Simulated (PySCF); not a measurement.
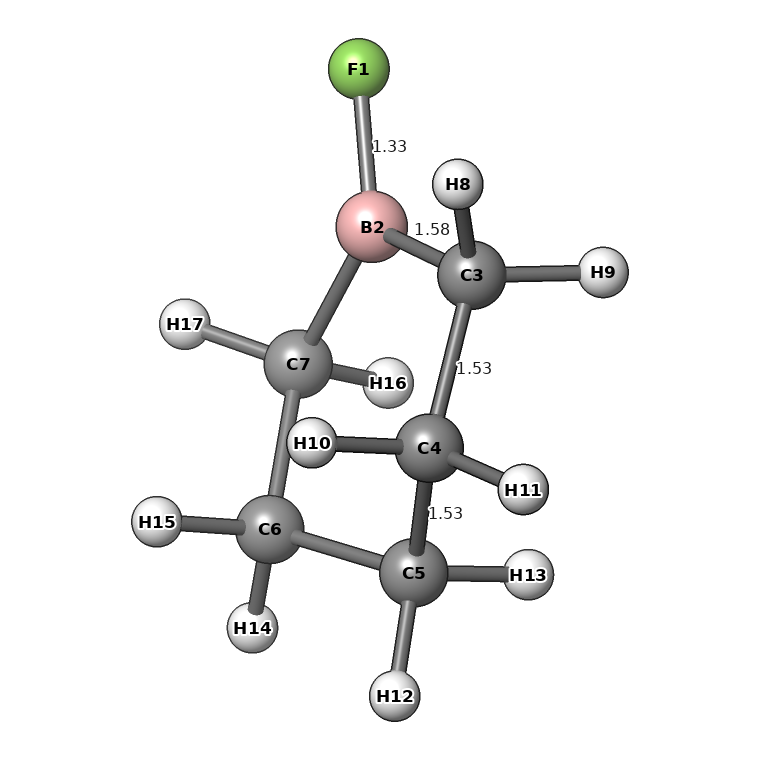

Bond lengths are marked in Å; every bond is drawn as one stick. Computed geometry: GFN2-xTB optimisation. No frequency run is at hand to confirm it as a minimum.

Q: Assign a bond order to each marked bond.

A: F1–B2 single; B2–C3 single; C3–C4 single; C4–C5 single.

Q: Give the structure as SMILES.

A: FB1CCCCC1

Timing: the TDDFT B3LYP/def2-SVPD run behind this (17 atoms in its input) needed 92 s on one thread of Intel Xeon at 2.5 GHz, with a peak memory of 0.88 GiB. The host was shared with other jobs, which can slow a run.
